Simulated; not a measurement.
# Swapping H for F on C: the atomisation energy

On one C centre that keeps Br, n of the H ligands are replaced by F. The atomisation energy (no zero-point term) y in kJ/mol at CCSD(T)/def2-TZVPP. Shapes, held fixed at every level: PBE0-D4/def2-TZVP. Programs: an electronic-structure code.

```
molecule  n  y (kJ/mol)
   CH3Br  0        1576
  CH2BrF  1           ?
  CHBrF2  2        1637
   CBrF3  3        1696
```

**Question.** Fit y = c + s·n to the known rows and predict CH2BrF.

**Answer.** 
1. Means of the 3 rows: n = 1.66667, y = 1636.3.
2. Σ(Δn)² = 4.6667, Σ(Δn·Δy) = 180.33, so the slope is 180.33/4.6667 = 38.642.
3. Intercept: 1636.3 − (38.642) × 1.66667 = 1571.9. The largest residual of the fit is 12.
4. CH2BrF: 1571.9 + (38.642) × 1 = 1611 kJ/mol.

The run gave 1588 kJ/mol, so the prediction is off by +23 kJ/mol, more than the scatter of the fit. The step per swap changes from +12 to +59 kJ/mol along the series, so a line misses the bend: the ligands act on one another. The slope is only an average step. Other levels give for CH2BrF: PBE0-D4/def2-TZVPP 1638; wB97X-V/def2-TZVPP 1630; MP2/def2-TZVPP 1632 kJ/mol. The series runs otherwise at BHLYP-D4/def2-TZVPP, HF/def2-SVP, HF/def2-TZVPP. Relativity is left out for Br unless named. Correlated rows may include outer-core shells of Br, which these sets cover unevenly.

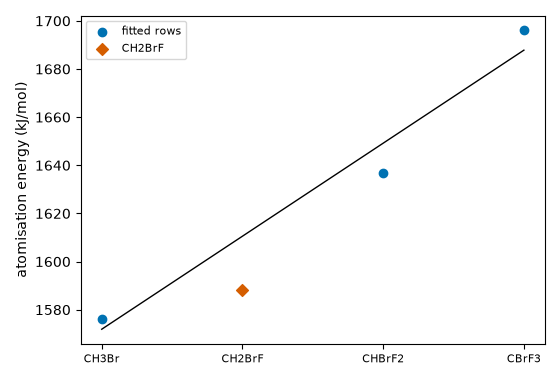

The fitted line, with the withheld member.

Wall-clock times with 5 atoms in the input: PBE0-D4/def2-TZVPP single point (4 runs), 0.85 to 1.7 s each; wB97X-V/def2-TZVPP single point (4 runs), 2.3 to 4.5 s each; CCSD(T)/def2-TZVPP single point (4 runs), 4.7 to 18 s each. They ran on 2 to 4 threads of Arm Neoverse V1 or Arm Neoverse V2 (where recorded). Each time covers all that its run computed. Some hosts were shared, so the times are rough. The program was a development build.
